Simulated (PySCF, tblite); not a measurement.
# C₄H₉BN radical: geometry, infrared bands and EPR parameters

Aim: predict the infrared bands and EPR parameters of C₄H₉BN radical (`CNB[C]1CC1`).

Programs: tblite 0.8.0 and PySCF 2.14.0, with density-fitted response routines of our own. Each step states its level of theory. These are calculated values for one molecule in the gas phase, unless marked as measured. Atoms count from 0, in the outputs and in this text.

## (1) The starting structure

15 atoms, charge 0, multiplicity 2; geometry from: force field or distance geometry start.

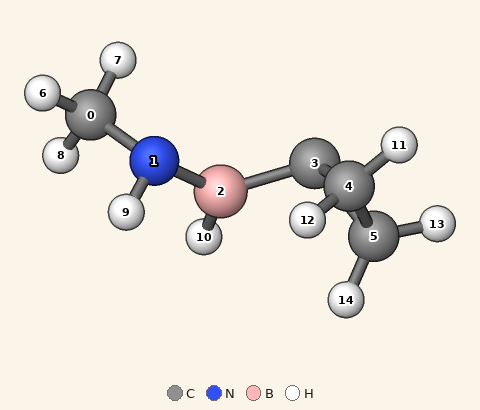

The starting geometry (carbon grey, nitrogen blue, boron pink, hydrogen white), atoms numbered; sticks join atoms by distance.

## (2) Relaxing the molecule with GFN2-xTB

What the job is given:

```
{"job": {"kind": "relax", "xc": "GFN2-xTB", "basis": "xTB"}, "charge": 0, "multiplicity": 2}
C      2.588900    -0.093700     0.258900
N      1.231000     0.375900     0.591300
B      0.289500     0.091400    -0.556300
C     -0.990600    -0.842900    -0.352400
C     -1.925800    -0.318100     0.743400
C     -2.294600    -0.150500    -0.726000
H      3.264900     0.122800     1.105200
H      2.590100    -1.185000     0.090500
H      2.976800     0.433100    -0.638700
H      1.269600     1.407800     0.729900
H      0.486400     0.559800    -1.628000
H     -2.522000    -1.102800     1.253900
H     -1.649400     0.637700     1.247900
H     -3.091600    -0.837000    -1.059800
H     -2.227600     0.909500    -1.081700
```

Run with:

```bash
$ OMP_NUM_THREADS=1 python probes_run.py task.json out
```

The driver reads the jobs from task.json and runs them one after another.

The program printed:

```text
step      E/eV     max force
  0    -466.83116    3.737
  1    -467.15043    2.390
  2    -467.39824    1.261
  3    -467.43639    0.626
  4    -467.49754    0.799
  5    -467.53048    0.764
  6    -467.58043    0.577
  7    -467.60209    0.408
  8    -467.63526    0.438
  9    -467.67129    0.639
 10    -467.76816    1.024
 11    -467.81356    1.419
 12    -467.93492    1.232
 13    -468.07222    0.737
 14    -468.21674    0.976
 15    -468.32448    0.877
 16    -468.42824    0.685
 17    -468.47394    0.987
 18    -468.52119    0.549
 19    -468.57166    0.675
 20    -468.61101    0.846
 21    -468.65578    0.788
 22    -468.69292    0.506
 23    -468.71893    0.330
 24    -468.73807    0.417
 25    -468.75293    0.356
 26    -468.76464    0.536
 27    -468.77224    0.276
 28    -468.77978    0.265
 29    -468.78488    0.315
 30    -468.79692    0.370
 31    -468.80679    0.349
 32    -468.81550    0.215
 33    -468.82096    0.186
 34    -468.82586    0.179
 35    -468.83153    0.183
 36    -468.83725    0.232
 37    -468.84254    0.199
 38    -468.84770    0.171
 39    -468.85323    0.178
 40    -468.85970    0.195
 41    -468.86782    0.266
 42    -468.87726    0.321
 43    -468.88619    0.290
 44    -468.89371    0.225
 45    -468.90065    0.214
 46    -468.90806    0.261
 47    -468.91622    0.349
 48    -468.92401    0.277
 49    -468.92814    0.517
 50    -468.93408    0.211
 51    -468.93819    0.154
 52    -468.94251    0.344
 53    -468.94530    0.257
 54    -468.94745    0.139
 55    -468.94998    0.069
 56    -468.95107    0.090
 57    -468.95204    0.087
 58    -468.95285    0.086
 59    -468.95393    0.073
 60    -468.95497    0.060
 61    -468.95578    0.056
 62    -468.95642    0.061
 63    -468.95695    0.060
 64    -468.95733    0.050
 65    -468.95760    0.041
 66    -468.95786    0.041
 67    -468.95818    0.046
 68    -468.95855    0.051
 69    -468.95896    0.055
 70    -468.95946    0.070
 71    -468.96012    0.077
 72    -468.96098    0.093
 73    -468.96190    0.106
 74    -468.96273    0.106
 75    -468.96349    0.090
 76    -468.96427    0.074
 77    -468.96515    0.062
 78    -468.96585    0.075
 79    -468.96680    0.074
 80    -468.96798    0.084
 81    -468.97065    0.110
 82    -468.97239    0.096
 83    -468.97341    0.130
 84    -468.97407    0.064
 85    -468.97471    0.055
 86    -468.97515    0.070
 87    -468.97551    0.076
 88    -468.97579    0.045
 89    -468.97597    0.033
 90    -468.97610    0.028
 91    -468.97624    0.023
 92    -468.97636    0.022
 93    -468.97647    0.024
 94    -468.97653    0.019
 95    -468.97658    0.024
 96    -468.97662    0.018
 97    -468.97667    0.020
 98    -468.97680    0.024
 99    -468.97694    0.040
100    -468.97717    0.049
101    -468.97744    0.045
102    -468.97771    0.030
103    -468.97795    0.034
104    -468.97816    0.033
105    -468.97837    0.035
106    -468.97855    0.033
107    -468.97865    0.030
108    -468.97874    0.025
109    -468.97887    0.020
110    -468.97901    0.022
111    -468.97912    0.019
112    -468.97917    0.011
113    -468.97919    0.009
```

The steps of the relaxation: (not every step is listed)

```tsv
step	energy from step 0 (eV)	largest force (eV/Å)
0	0.0000	3.7368
1	-0.3193	2.3898
2	-0.5671	1.2605
3	-0.6052	0.6264
4	-0.6664	0.7993
5	-0.6993	0.7645
6	-0.7493	0.5771
7	-0.7709	0.4077
8	-0.8041	0.4380
18	-1.6900	0.5492
28	-1.9486	0.2650
38	-2.0165	0.1713
48	-2.0928	0.2773
58	-2.1217	0.0861
68	-2.1274	0.0509
78	-2.1347	0.0748
88	-2.1446	0.0453
98	-2.1456	0.0241
108	-2.1476	0.0255
109	-2.1477	0.0203
110	-2.1479	0.0222
111	-2.1480	0.0193
112	-2.1480	0.0115
113	-2.1480	0.0091
```

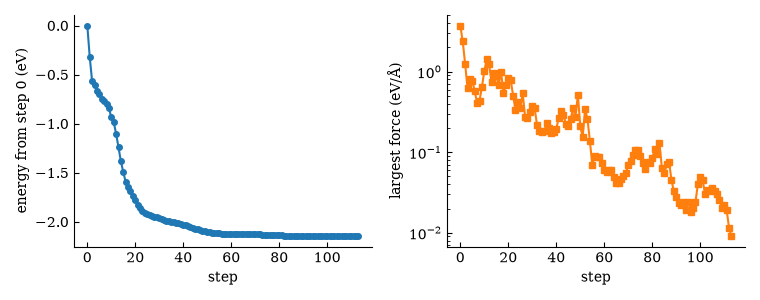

Energy and force, step by step.

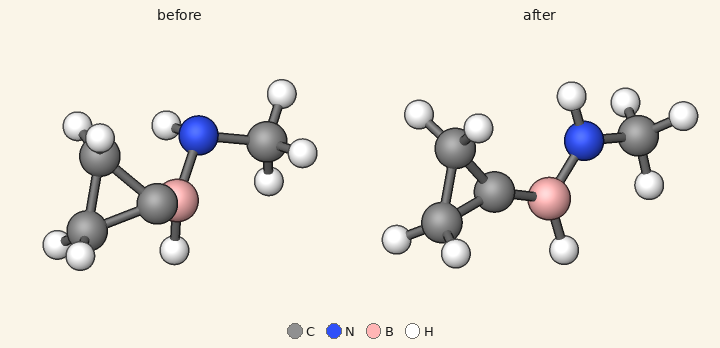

Before and after, at one scale.

Distances of close pairs at the start and the end, largest changes first:

```tsv
bond	before (Å)	after (Å)	change (Å)
B2–C3	1.598	1.490	-0.108
N1–B2	1.511	1.405	-0.106
C3–C4	1.533	1.467	-0.066
C3–C5	1.523	1.464	-0.059
C0–N1	1.475	1.437	-0.038
C5–H14	1.120	1.084	-0.036
N1–H9	1.042	1.010	-0.032
C4–H12	1.116	1.084	-0.031
```

The end geometry stands in the next job.

## (3) Infrared spectrum with GFN2-xTB

What the job is given:

```
{"job": {"kind": "ir", "xc": "GFN2-xTB", "basis": "xTB"}, "charge": 0, "multiplicity": 2}
C      2.780720     0.020240     0.189531
N      1.350861    -0.011717     0.329971
B      0.384968     0.077007    -0.687104
C     -1.054240     0.017759    -0.305239
C     -2.059883    -0.105772     0.756113
C     -2.465786     0.035159    -0.691581
H      3.216387     0.859003     0.743916
H      3.235988    -0.902422     0.565943
H      3.034940     0.129033    -0.862649
H      1.053337    -0.112455     1.289699
H      0.741431     0.192975    -1.799895
H     -2.199590    -1.064328     1.243625
H     -2.229497     0.730512     1.425140
H     -2.884042    -0.825494    -1.200988
H     -2.910007     0.968487    -1.018394
```

The program printed:

```text
mode    cm-1     km/mol
  1      97.9      2.96
  2     115.8      0.67
  3     118.7      0.48
  4     167.9      0.44
  5     253.4      1.10
  6     326.5      0.34
  7     411.7      1.71
  8     612.5    123.96
  9     748.1      2.69
 10     774.1      9.36
 11     784.9      7.85
 12     822.2      0.34
 13     967.6      4.53
 14     985.5      0.97
 15    1002.6     47.72
 16    1032.9      4.48
 17    1056.8      1.62
 18    1070.0      5.35
 19    1102.3      7.29
 20    1103.2      1.09
 21    1121.5      0.01
 22    1140.9     35.97
 23    1257.3     36.45
 24    1405.4     55.85
 25    1418.0      4.18
 26    1424.4      0.73
 27    1436.3     16.46
 28    1478.8      5.46
 29    1495.7      9.95
 30    1573.1      1.34
 31    2593.4    185.57
 32    2911.0     53.30
 33    2939.7     88.81
 34    3002.7      1.69
 35    3020.7     43.92
 36    3021.9     71.97
 37    3028.4     50.43
 38    3035.8     24.01
 39    3432.6     11.15
```

Which atoms move in the most intense modes:

```tsv
cm⁻¹	km/mol	atoms
612	124.0	H9 58 %, B2 16 %, N1 16 %
1003	47.7	C3 28 %, C4 21 %, H14 12 %, H13 11 %
1405	55.9	H9 22 %, N1 21 %, H8 16 %, C0 13 %
2593	185.6	H10 92 %
2911	53.3	H6 49 %, H7 43 %
2940	88.8	H7 51 %, H6 45 %
3022	72.0	H14 38 %, H12 29 %, H13 16 %
3028	50.4	H13 39 %, H14 34 %, H12 13 %, H11 10 %
```

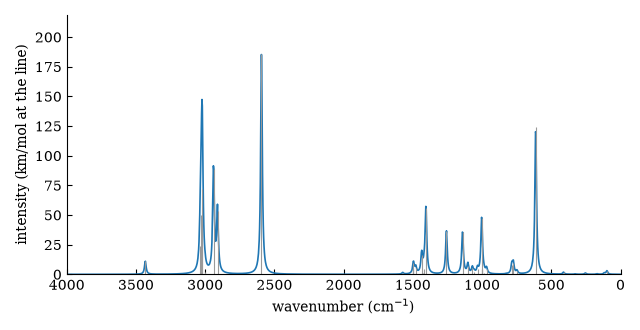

The infrared spectrum from these modes, unscaled. Lines are broadened to a width of 14 cm⁻¹ (Lorentzian).

## (4) g tensor and hyperfine couplings: B3LYP/pcH-1

Settings changed since step 3:

```diff
@@ -1,2 +1,2 @@
-{"job": {"kind": "ir", "xc": "GFN2-xTB", "basis": "xTB"}, "charge": 0, "multiplicity": 2}
+{"job": {"kind": "epr", "basis": "pcH-1"}, "charge": 0, "multiplicity": 2}
 C      2.780720     0.020240     0.189531
```

Method: UKS B3LYP, pcH-1 on B C H N, non-relativistic, mean-field spin-orbit, GIAO.

The program printed:

```text
UKS, coarse grid
  cycle   1  E = -237.36818499  |g| = 3.05e-01
  cycle   2  E = -237.36800451  |g| = 3.24e-01
  cycle   3  E = -237.42235232  |g| = 4.90e-02
  cycle   4  E = -237.42314862  |g| = 2.76e-02
  cycle   5  E = -237.42347635  |g| = 1.04e-02
  cycle   6  E = -237.42352798  |g| = 3.49e-03
  cycle   7  E = -237.42353626  |g| = 8.85e-04
UKS, final grid
  cycle   1  E = -237.42351629  |g| = 1.10e-03
  cycle   2  E = -237.42351518  |g| = 1.95e-03
  cycle   3  E = -237.42351694  |g| = 1.74e-04
  cycle   4  E = -237.42351695  |g| = 7.93e-05
  cycle   5  E = -237.42351696  |g| = 2.51e-05
E = -237.42351696 Eh   <S^2> = 0.7560 (exact 0.7500)
g shifts (ppm)      1          2          3
  rmc          -149       -149       -149
  gc              1         30         32
  oz_so           3        788       1117
  total        -145        668       1000
hyperfine (MHz)  atom isotope    a_iso     a_fc   dipolar eigenvalues
    0   13C      -7.99      -7.99     -0.81     -0.22      1.03
    1   14N       8.74       8.74     -9.05     -8.39     17.44
    2   11B     -27.15     -27.15     -4.29      2.02      2.26
    3   13C      64.79      64.79    -69.00    -64.41    133.41
    4   13C     -23.08     -23.08     -3.33     -0.15      3.48
    5   13C     -24.36     -24.36     -3.56      0.15      3.41
    6    1H      22.49      22.49     -1.70     -1.46      3.16
    7    1H      22.56      22.56     -1.71     -1.46      3.16
    8    1H       0.49       0.49     -1.63     -1.55      3.18
    9    1H     -13.06     -13.06     -5.79     -4.93     10.72
   10    1H      -1.82      -1.82     -4.34     -3.79      8.13
   11    1H      72.05      72.05     -3.70     -3.52      7.21
   12    1H      72.11      72.11     -3.69     -3.53      7.21
   13    1H      77.25      77.25     -3.83     -3.49      7.33
   14    1H      77.48      77.48     -3.84     -3.49      7.34
```

It took 41 s on 1 thread of Arm Neoverse V2, shared host; peak memory 0.84 GiB.

Principal g values 2.00217, 2.00299, 2.00332; g(iso) = 2.00283, against 2.00232 for a free electron.

Mean a(iso) over the nuclei that a row names, and the largest dipolar term of the row (other rows stand at the frozen geometry):

```tsv
nuclei	isotope	a(iso) (MHz)	a(iso) (G, at g = 2.0023)	largest dipolar term (MHz)
H11, H12, H13, H14	1H	74.7	26.7	7.3
C3	13C	64.8	23.1	133.4
B2	11B	-27.1	-9.7	-4.3
C4, C5	13C	-23.7	-8.5	-3.6
H6, H7, H8	1H	15.2	5.4	3.2
H9	1H	-13.1	-4.7	10.7
N1	14N	8.7	3.1	17.4
C0	13C	-8.0	-2.9	1.0
H10	1H	-1.8	-0.6	8.1
```

Mulliken spin populations:

C0 -0.01; N1 0.16; B2 -0.01; C3 0.84; C4 -0.06; C5 -0.06; H6 0.01; H7 0.01; H8 0.00; H9 -0.01; H10 0.00; H11 0.03; H12 0.03; H13 0.03; H14 0.03

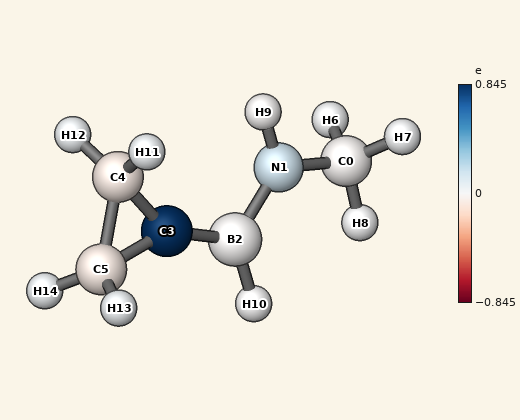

Mulliken spin populations, as colours on the atoms.

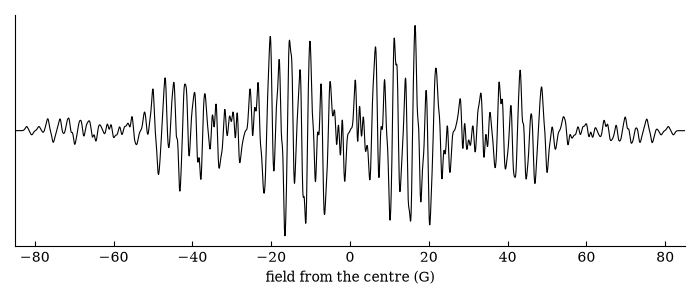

First-order isotropic spectrum (first derivative, main isotopes with spin only, couplings over 0.8 MHz, Gaussian width 0.4 G; couplings of the frozen geometry, rotation of groups not averaged beyond the rows shown).

The fields below are evaluated on a grid from the run's orbitals.

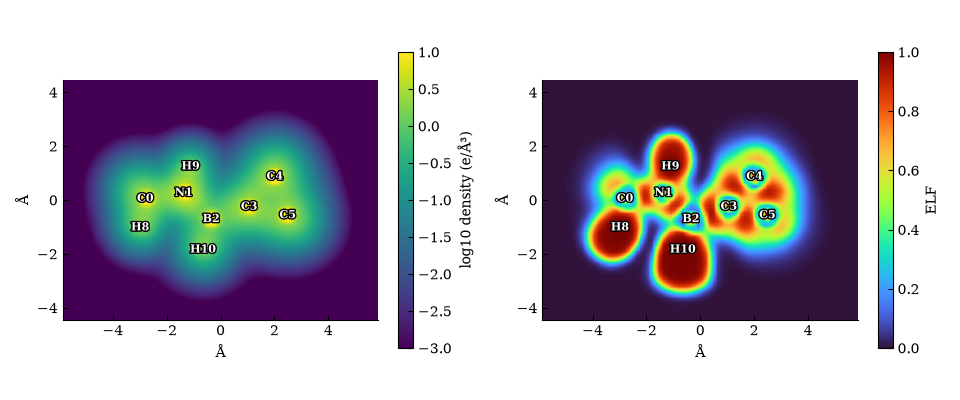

Density (left) and ELF (right) in a plane through or near 9 of the atoms.

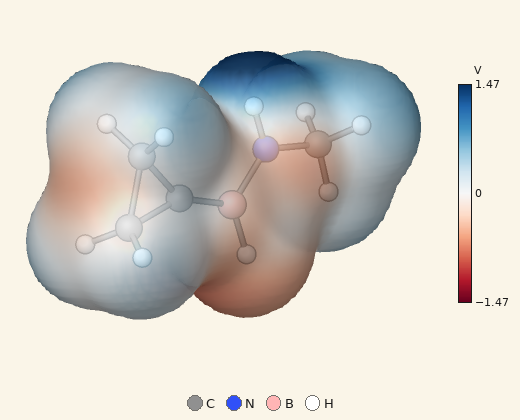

The potential that a unit positive charge feels on the 0.002 e/bohr³ surface, from -0.77 to 1.47 V.

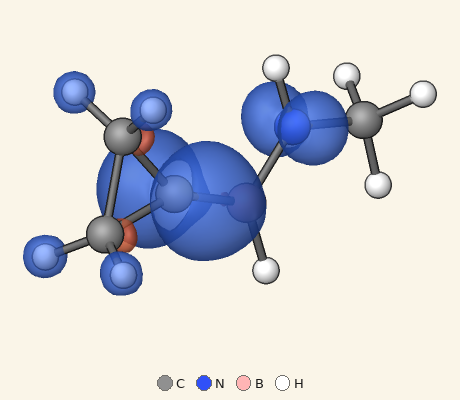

Spin density at ±0.03 e/Å³ (alpha excess blue, beta excess red).

## (5) What came out

| quantity | value |
| --- | --- |
| strongest single infrared mode (GFN2-xTB) | 2593 cm⁻¹, 186 km/mol |
| zero-point energy (GFN2-xTB) | 77.6 kcal/mol |
| g(iso) (B3LYP) | 2.00283 |
| ⟨S²⟩ | 0.756 (exact 0.75) |
| largest a(iso) (averaged by class) | 1H on H11, H12, H13, H14, 74.7 MHz |
| potential on the surface of density 0.002 e/bohr³, 1st and 99th percentile | -0.77 V and 1.47 V |

In words: Relaxing lowered the energy by 2.148 eV in 113 steps; the close pair that moved most is B2–C3, from 1.598 to 1.490 Å. No mode is imaginary among the 39: a minimum at this level. The strongest single mode, at 2593 cm⁻¹, moves mainly H10. Unscaled tight-binding wavenumbers are off by several per cent, some by more. Its intensities can rank the bands wrongly. C3 carries the largest spin population, 0.84 e. The isotropic g lies 0.5 ppt above the free-electron value. The conformer search found further structures of the same energy, which may be mirror or relabelled copies of this one.
